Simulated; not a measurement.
# Calculations on WH4SOF4

**1. Relaxation**

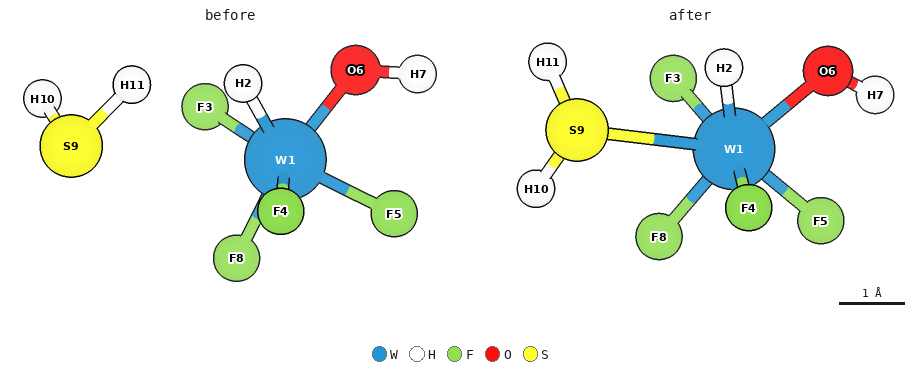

The structure of WH$_{4}$SOF$_{4}$ before (left) and after (right) a relaxation, at one scale.

A ball-and-stick model, seen at a tilt.

The run was meant to prepare an end point of a later path (reaction) calculation, from a guessed geometry; whether the relaxed structure still is that end point isn't judged here.

Computed with RKS BHLYP/def2-SVP. Settings: no spin polarisation; force threshold 0.03 eV/Å; at most 50 steps.

**Describe what moved and what it gained.**

H10 moves most after the best rigid fit: 1.51 Å. Largest moves by element: H 1.51 Å, F 0.78 Å, S 0.75 Å, O 0.60 Å, W 0.29 Å. Near-neighbour distances that change, for instance: W1–S9 3.619 → 2.755 Å, W1–F8 1.852 → 1.903 Å, W1–O6 1.862 → 1.898 Å, S9–H11 1.375 → 1.342 Å. New bonds form, among them: W1–S9 (3.62 → 2.75 Å). Among the angles between lasting bonds that change: F3–W1–F5 143.4° → 117.6°, F4–W1–O6 129.8° → 108.2°, F3–W1–F4 134.7° → 153.8°. Among other motions, groups turn about W1–O6 by about 40°. After 33 accepted moves (38 points after the start) the energy has fallen by 0.290 eV. The largest force component goes from 0.78 to 0.028 eV/Å. The line search rejected the trial steps at points 5, 19, 24, 34, 37 of the run, counted from 0. The forces were under the threshold at step 25 (counted from 0), but the run went on from there.

**2. Relaxation**

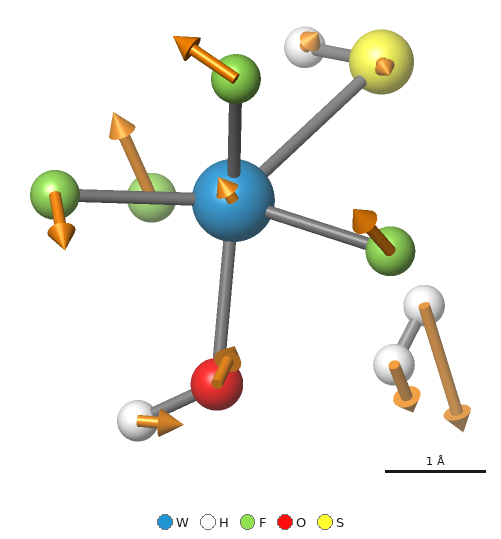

This is a relaxation of WH$_{4}$SOF$_{4}$. The starting structure is drawn; orange arrows show the displacements, at their true length. The two geometries are superimposed by the best rigid fit.

A ball-and-stick model, seen from a free direction.

The run was meant to prepare an end point of a later path (reaction) calculation, from a guessed geometry; whether the relaxed structure still is that end point isn't judged here.

Level of theory: RKS BHLYP/def2-SVP. Set-up: no spin polarisation; force threshold 0.03 eV/Å; at most 50 steps.

### What did the optimiser do to the structure, and how much energy did it gain?

The largest move after the best rigid fit is that of an H atom, 1.56 Å. By element the largest moves are H 1.56 Å, F 1.05 Å, O 0.63 Å, W 0.31 Å, S 0.22 Å. Some distances before and after: H–W 2.932 → 3.935 Å, S–W 2.409 → 2.360 Å, H–H 0.714 → 0.754 Å, F–W 1.871 → 1.848 Å. Bond angles that change, for instance: F–W–F 131.9° → 91.0°, F–W–S 135.9° → 171.6°, F–W–F 137.0° → 105.7°. After 22 accepted moves (24 points after the start) the energy has fallen by 12.8 kcal/mol. The largest force component goes from 1.5 to 0.027 eV/Å. The line search rejected the trial steps at points 15, 17 of the run, counted from 0.

Limits of the set-up: the start holds two separate molecules, 2.5 Å apart at their closest, whose relative position is a soft coordinate and is computed without a dispersion correction.

**3. Path**

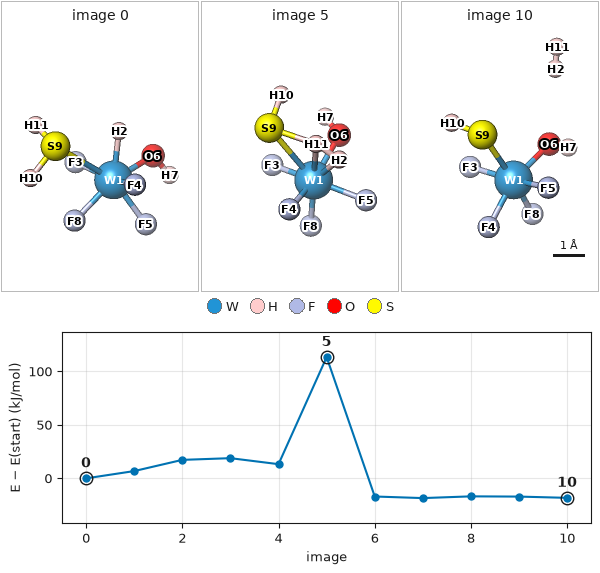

NEB run on WH4SOF4. Images are numbered from 0 (start) to 10 (end). A ball-and-stick model, seen at a tilt.

Theory: RKS BHLYP/def2-SVP. Settings: 9 movable images; climbing image; force threshold 0.05 eV/Å; iteration limit 60; starting path through a guess of the saddle point.

Q: What happens along the path, and what is the barrier?

A: The path has more than one stage, and so few images may leave a stage unresolved. Breaking: S9–H11 (1.34 → 1.66 at the top → 4.07 Å), W1–H2 (1.68 → 1.84 at the top → 3.93 Å). Forming: H2–H11 (2.78 → 0.94 at the top → 0.75 Å). The energy climbs by 113.4 kJ/mol to image 5 and then falls by 131.7 kJ/mol, so the end point sits at −18.2 kJ/mol. The profile has 3 maxima (images 3, 5, 8) with a dip at image 4 (+13.3 kJ/mol), so the process runs in steps. The band converged in 39 iterations. The largest component of the band force went from 230 to 0.044 eV/Å. The climbing image converged on the top of the path. Its vibrational analysis gives one imaginary mode (702i cm⁻¹), as a transition state must have.

The run took 21 min on 4 threads of Arm Neoverse V1, on a shared host, peak memory 0.45 GiB.
